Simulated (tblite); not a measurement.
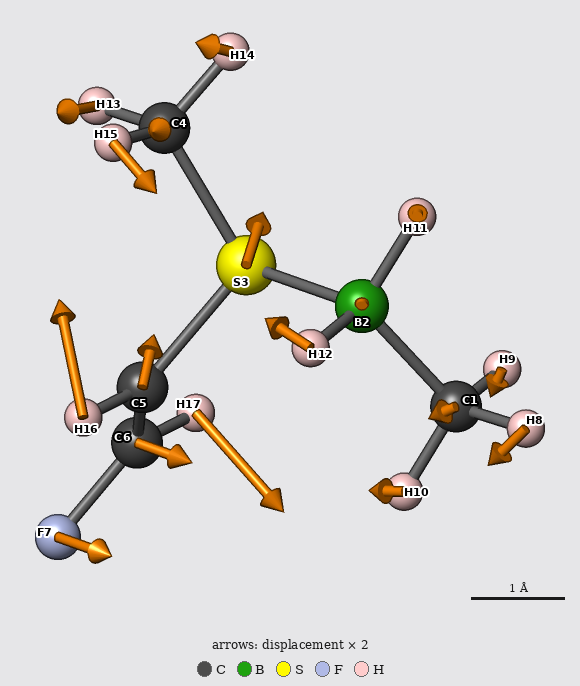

This is a relaxation of C₄H₁₀BFS. The starting structure is drawn; orange arrows show the displacements, magnified 2 times. The two geometries are superimposed by the best rigid fit.

A ball-and-stick model, seen at a tilt.

The calculation used tblite, GFN2-xTB geometry optimisation, gas phase. 

**What did the optimiser do to the structure, and how much energy did it gain?**

Over 128 geometry steps the energy falls by 0.740 eV. The largest move after the best rigid fit is that of H17, 0.78 Å. By element the largest moves are H 0.78 Å, S 0.45 Å, F 0.44 Å, C 0.37 Å, B 0.07 Å. Near-neighbour distances that change, for instance: B2–S3 1.839 → 2.051 Å, S3–C4 1.785 → 1.821 Å, C1–H10 1.118 → 1.090 Å, C5–C6 1.341 → 1.322 Å. Among the angles between lasting bonds that change: B2–S3–C4 112.4° → 99.8°, C4–S3–C5 110.3° → 98.5°, B2–S3–C5 111.1° → 99.7°. Among other motions, groups turn about S3–C5 by about 35°. Cost: 2.5 s on 1 thread of Intel(R) Xeon(R) Processor @ 2.50GHz, on a shared host.
